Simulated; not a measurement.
**ClF: single-point calculation**

System: ClF.
Method: RPBE/6-31G*, RKS, dispersion D3(BJ).

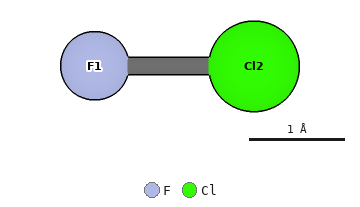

Fig. 1: The input geometry (ball-and-stick view, seen at an oblique angle; atoms are numbered from 1 in the order of the input). Bond lengths as drawn: Cl–F 1.68 Å.

## Input
```yaml
crystal:
  periodic: [false, false, false]
  atoms:
    - {symbol: F, position_ang: [0.000000, 0.000000, -0.841120]}
    - {symbol: Cl, position_ang: [0.000000, 0.000000, 0.841120]}
basis:
  gaussian: {orbitals: "6-31G*"}
hamiltonian: {xc: {name: RPBE}, dispersion: d3bj}
```

Run on 1 thread of Intel Xeon @ 2.70GHz, 189 GiB of memory available, shared host.

Command:
```bash
dft run run.yaml --threads 1 --pin off --max-ram 2610MiB --events-out events.jsonl --progress --plain --runs-dir runs
```

## The program's output
```
Functional definition: RPBE
  name "RPBE"
  parameter kappa = 0.804
  parameter beta = 0.06672455060314922
  exchange = rpbe_x(kappa = kappa, mu = beta*pi^2/3)
  correlation = pbe_c(beta = beta)
355 factors; their error is unknown
mean field evaluation 1: about -15234.3136 eV, gradient 2.0e1 eV
mean field evaluation 2: about -15231.1531 eV, gradient 4.6e1 eV
mean field evaluation 4: about -15234.9476 eV, gradient 8.7e-1 eV
mean field evaluation 8: about -15234.9321 eV, gradient 2.5e-2 eV
mean field -15234.93205354 eV, -559.8734263599 hartree, gradient 2.6e-5 eV, S^2 0.000000; 0 other end points of the search recorded, 0 dependent functions left out
reference -15234.93206670 eV, -559.8734268433 hartree; 13, 13 occupied and 21, 21 virtual orbitals, 355 factors
Total energy: -15235.01201075 eV, -559.8763647330 hartree
```

## Key numbers

| quantity | value |
| --- | --- |
| outcome | converged |
| total energy | −559.876365 hartree |
| SCF energy | −559.873427 hartree |
| dispersion energy | −0.002938 hartree |
| basis functions | 34 |
| SCF solution under orbital rotations | stable |
| peak memory | 0.081 GiB |

Run time: the run behind this (2 atoms in its input) took 0.32 s (wall time) on one thread of Intel Xeon at 2.7 GHz. The machine was shared with other jobs. The program was a development build.
